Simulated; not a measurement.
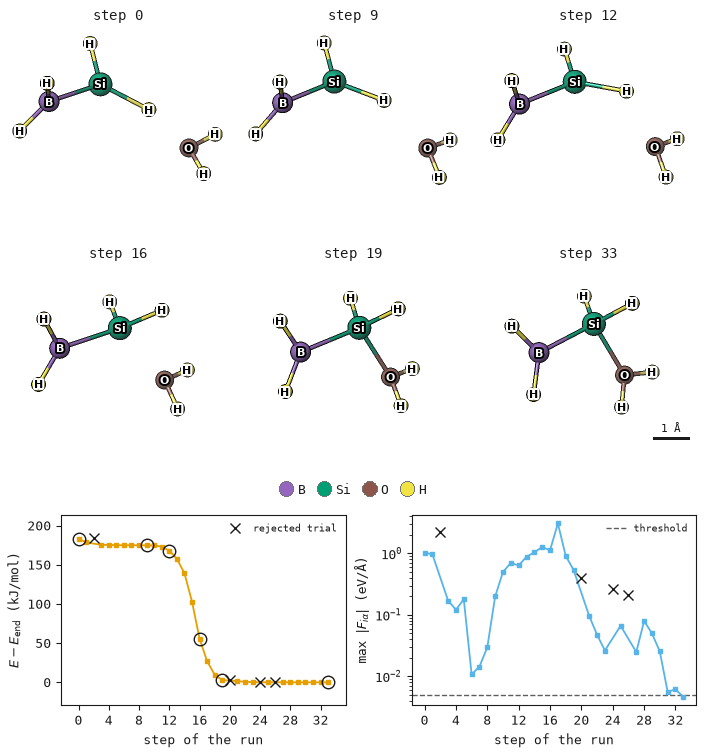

Frames of a relaxation of BSiH6O (charge +1), marked on the history of the run. Style: ball-and-stick. Shown from a free direction.

All numbers below come from an electronic-structure code, RKS PBE0-D4/def2-TZVP.

Input
```yaml
crystal:
  periodic: [false, false, false]
  atoms:
    - {symbol: B, position_ang: [-1.017948, 1.135290, -1.442868]}
    - {symbol: Si, position_ang: [0.491006, 0.342529, -0.442829]}
    - {symbol: O, position_ang: [0.515535, -2.316702, 1.372551]}
    - {symbol: H, position_ang: [-1.454592, 0.557894, -2.419204]}
    - {symbol: H, position_ang: [-1.514266, 2.179937, -1.071254]}
    - {symbol: H, position_ang: [1.278082, -2.544686, 1.941915]}
    - {symbol: H, position_ang: [1.868585, 0.754105, -0.883838]}
    - {symbol: H, position_ang: [0.421999, -0.710859, 0.693106]}
    - {symbol: H, position_ang: [-0.255954, -2.685987, 1.847568]}
basis:
  gaussian: {orbitals: def2-TZVP}
total_charge: 1
hamiltonian: {xc: pbe0, dispersion: d4}
relax: {f_tol: 0.005, max_steps: 200}
```

Launched with:
```bash
dft run in.yaml --threads 2 --pin off --events-out ev --progress --plain --max-ram 4352MiB
```

Question: What happens along the run?

Answer: The largest move after the best rigid fit is that of H8, 1.64 Å. By element the largest moves are H 1.64 Å, O 1.03 Å, B 0.73 Å, Si 0.66 Å. Among the contacts that change: Si2–O3 3.220 → 1.849 Å, Si2–H8 1.551 → 1.478 Å, Si2–H7 1.504 → 1.476 Å, B1–H5 1.215 → 1.189 Å. New bonds form: Si2–O3 (3.22 → 1.85 Å). Bond angles that change, for instance: B1–Si2–H8 127.5° → 116.7°, H6–O3–H9 104.1° → 111.0°, H7–Si2–H8 116.2° → 112.8°. After 29 accepted moves (33 points after the start) the energy has fallen by 183.2 kJ/mol. The largest force component goes from 1 to 0.0046 eV/Å. The line search rejected the trial steps at points 2, 20, 24, 26 of the run, counted from 0. From step 0 to 9: H8 moves most (0.35 Å), energy −8.32 kJ/mol. From step 9 to 12: H8 moves most (0.50 Å), energy −6.74 kJ/mol. From step 12 to 16: H8 moves most (0.76 Å), energy −112.3 kJ/mol. From step 16 to 19: H9 moves most (0.39 Å), energy −52.9 kJ/mol. From step 19 to 33: H9 moves most (0.47 Å), energy −2.92 kJ/mol.

The PBE0-D4/def2-TZVP run behind this (9 atoms in its input) took 69 s of wall time on 2 threads of Arm Neoverse V2. The host was shared, so the time is rough. The program was a development build.
